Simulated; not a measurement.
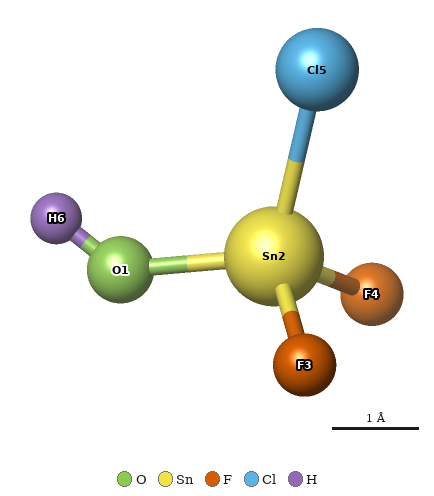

*The input geometry (ball-and-stick view, seen at a tilt; atoms are numbered from 1 in the order of the input). Sticks mark near contacts.*

Bond lengths as drawn: Cl–Sn 2.37 Å, F–Sn 1.86 Å, H–O 0.96 Å and O–Sn 1.88 Å.

## Run report: SnHClOF$_{2}$, frequency calculation

- system: SnHClOF$_{2}$
- method: HF/3-21G, RHF

The geometry was optimised with HF/3-21G. Figures and captions count atoms from 1; the log counts them from 0 in places.

Output
```
Functional definition: HF
  name "HF"
  exchange = exact_x
  correlation = 0
917 factors; integrals over basis functions are off by at most 1.1e-4 eV
mean field evaluation 1: about -183046.5777 eV, gradient 4.6e1 eV
mean field evaluation 2: about -183046.7177 eV, gradient 4.6e1 eV
mean field evaluation 4: about -183050.2151 eV, gradient 1.8e0 eV
mean field evaluation 8: about -183050.2442 eV, gradient 2.5e-1 eV
mean field -183050.24439998 eV, -6726.9724057871 hartree, gradient 7.8e-5 eV, S^2 0.000000; 0 other end points of the search recorded, 0 dependent functions left out
the calculation of the forces begins
reference -183050.24439998 eV, -6726.9724057871 hartree; 47, 47 occupied and 28, 28 virtual orbitals, 917 factors
these checks for a lower state are left out or cut short: stability, starts, cluster_reference, orbital_swaps, neighbouring_geometries, increment
917 factors; integrals over basis functions are off by at most 1.1e-4 eV
mean field evaluation 16: about -183050.2443 eV, gradient 1.7e-3 eV
mean field -183050.24433274 eV, -6726.9724033161 hartree, gradient 4.5e-6 eV, S^2 0.000000; 0 other end points of the search recorded, 0 dependent functions left out
[... from here on the field's lines of each further geometry are left out, up to the last ...]
the calculation of the forces begins
reference -183050.24437179 eV, -6726.9724047514 hartree; 47, 47 occupied and 28, 28 virtual orbitals, 917 factors
these checks for a lower state are left out or cut short: stability, starts, cluster_reference, orbital_swaps, neighbouring_geometries, increment
917 factors; integrals over basis functions are off by at most 1.1e-4 eV
mean field -183050.24437079 eV, -6726.9724047145 hartree, gradient 4.5e-6 eV, S^2 0.000000; 0 other end points of the search recorded, 0 dependent functions left out
the calculation of the forces begins
reference -183050.24437079 eV, -6726.9724047145 hartree; 47, 47 occupied and 28, 28 virtual orbitals, 917 factors
Total energy: -183050.24439998 eV, -6726.9724057871 hartree
Atom 0 at    -0.684575     0.167490     1.318380 Å, force     0.000105    -0.000331    -0.000370 eV/Å
Atom 1 at     0.214897    -0.246401    -0.275646 Å, force    -0.000052    -0.000159     0.000106 eV/Å
Atom 2 at     1.940707    -0.836065     0.112418 Å, force    -0.000085     0.000036     0.000109 eV/Å
Atom 3 at    -0.614323    -1.694964    -1.106848 Å, force     0.000038     0.000073     0.000095 eV/Å
Atom 4 at     0.302773     1.597163    -1.759086 Å, force    -0.000007     0.000165    -0.000177 eV/Å
Atom 5 at    -1.117478     0.948577     1.664682 Å, force     0.000001     0.000214     0.000236 eV/Å
Dipole moment:    -0.305689     0.344342     0.393111 e Å
Vibrations: 98.13 136.90 149.56 209.02 213.68 214.11 398.54 538.30 773.99 794.33 871.24 4013.99 cm⁻¹, zero-point energy 0.521465 eV
```

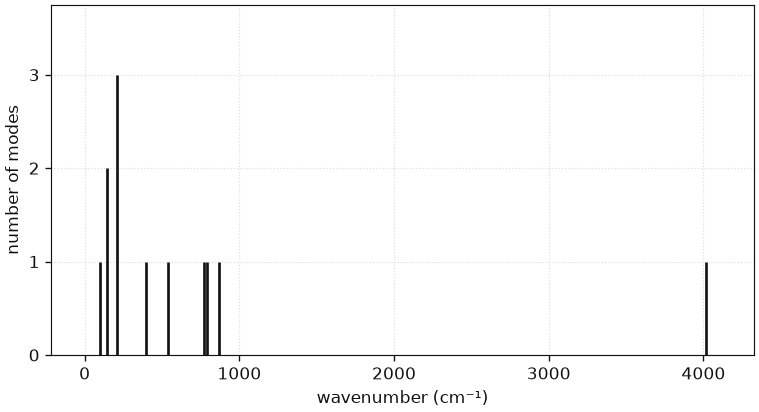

*Harmonic vibrational wavenumbers from the force constants; neighbouring modes closer than 18 cm⁻¹ are counted in one stick.*

12 modes from 98 to 4014 cm⁻¹, none imaginary.

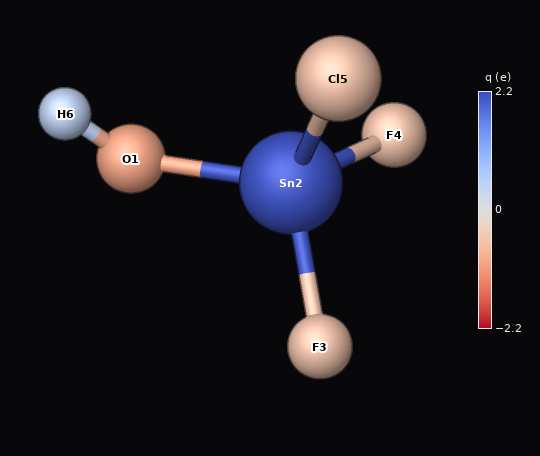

*Mulliken charges, as the colour of each atom (ball-and-stick view, seen at a tilt; atoms are numbered from 1 in the order of the input; Mulliken charges depend strongly on the basis).*

By element: O −0.91, Sn +2.08, F −0.53, Cl −0.55 and H +0.44 e.

The run was set up as follows.

Input file
```yaml
crystal:
  periodic: [false, false, false]
  atoms:
    - {symbol: O, position_ang: [-0.684575, 0.167490, 1.318380]}
    - {symbol: Sn, position_ang: [0.214897, -0.246401, -0.275646]}
    - {symbol: F, position_ang: [1.940707, -0.836065, 0.112418]}
    - {symbol: F, position_ang: [-0.614323, -1.694964, -1.106848]}
    - {symbol: Cl, position_ang: [0.302773, 1.597163, -1.759086]}
    - {symbol: H, position_ang: [-1.117478, 0.948577, 1.664682]}
basis:
  gaussian: {orbitals: 3-21G.json}
hamiltonian: {xc: hf}
phonons: {temperatures: {t_min: 298.15, t_max: 298.15, t_step: 1}}
```

Run as:
```bash
dft run in.yaml --threads 1 --pin off --max-ram 3480MiB --events-out events.jsonl --progress --plain --runs-dir runs
```

Results in brief

| quantity | value |
| --- | --- |
| outcome | converged |
| total energy | −6726.972406 hartree |
| basis functions | 75 |
| largest force | 0.001 eV/Å |
| zero-point energy | 0.019163 hartree |
| dipole moment | 2.91 D |
| wavenumbers, lowest and highest | 98 and 4014 cm⁻¹ |
| hardware | 1 thread of Arm Neoverse V2, 112 GiB of memory available, shared host |
| wall time | 62 s |
| peak memory | 0.18 GiB |
